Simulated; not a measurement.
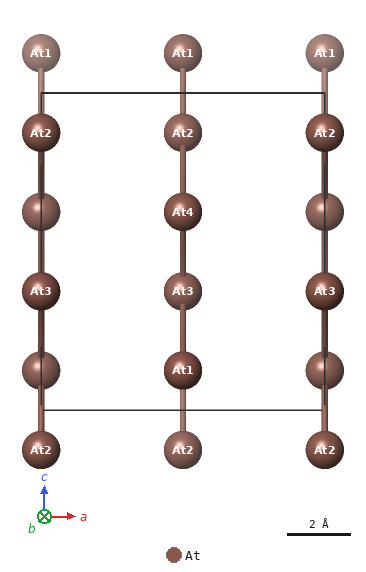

Starting structure of a crystal of At (built on the solid type) (coarse preliminary run). Style: ball-and-stick. Shown: the conventional cell (2 times the calculation's cell), along the b axis. Lengths and directions refer to the drawn axes.

Case: volume 49.893 Å^3/atom.

Level of theory: DFT LDA, scalar-relativistic, plane waves, PAW.

The input:
```yaml
crystal:
  lattice:
    - [4.5073532057, -2.1961665666, 0.0]
    - [4.5073532057, 2.1961665666, 0.0]
    - [0.0, 0.0, 10.0805164664]
  atoms:
    - { symbol: At, position: [0.8257574784, 0.1742425216, 0.1252621516] }
    - { symbol: At, position: [0.1742425216, 0.8257574784, 0.8747378484] }
    - { symbol: At, position: [0.3257574784, 0.6742425216, 0.3747378484] }
    - { symbol: At, position: [0.6742425216, 0.3257574784, 0.6252621516] }
basis:
  ecutwfc: 600
  ecutrho_ratio: 5
kpoints:
  mp_grid: { grid: [4, 4, 2] }
hamiltonian:
  xc: lda
scf:
  occupations: { method: gaussian, width: 0.05 }
output:
  forces: true
  stress: true
  eigenvalues: true
relax:
  f_tol: 0.04
  max_steps: 40
  cell: { stress_tol: 0.4, fix: [volume] }
```

### Predict the outcome.

The energy falls by 9.1 meV per atom in 2 accepted moves (3 points after the start). The largest force component goes from 0.16 to 0.029 eV/Å. The pressure goes from 0.19 to −0.96 GPa. At 1 point the geometry stayed and the basis and grid were re-selected for the new cell (energy shift of 0.1 meV per atom at most each time). The largest moves relative to the cell, 0.014 Å, are those of At1, At2, At3 and At4. At2 goes along −b. The drawn cell changes at constant volume: a 9.015 → 8.802 Å (−2.4 %), b 4.392 → 4.422 Å (+0.7 %), c 10.081 → 10.256 Å (+1.7 %). Among the contacts that change: At1–At2 2.953 → 3.012 Å, At1–At3 3.339 → 3.380 Å. The space group stays Cmce (No. 64). The run took roughly 40 core-seconds on a shared host.

History of the run:

| step | E − E(0), meV/atom | largest force component, eV/Å | pressure, GPa | note |
| --- | --- | --- | --- | --- |
| 0 | 0.00 | 0.1563 | 0.19 |  |
| 1 | -7.49 | 0.0944 | -1.07 |  |
| 2 | -8.99 | 0.0289 | -0.97 |  |
| 3 | -9.12 | 0.0289 | -0.96 | same geometry, new basis |

Final geometry:

```xyz
4
Lattice="4.4010 -2.2108 0.0000 4.4010 2.2108 0.0000 0.0000 0.0000 10.2559" Properties=species:S:1:pos:R:3 pbc="T T T"
At    4.4010   -1.4260    1.2854
At    4.4010    1.4260    8.9705
At    4.4010    0.7848    3.8426
At    4.4010   -0.7848    6.4134
```

After the run, drawn alike:

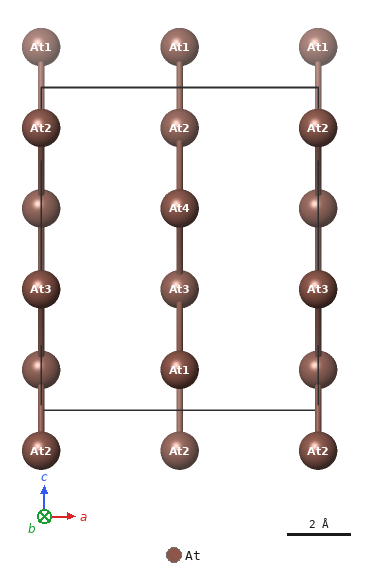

Limits of the set-up: the cutoff lies below the recommended one.
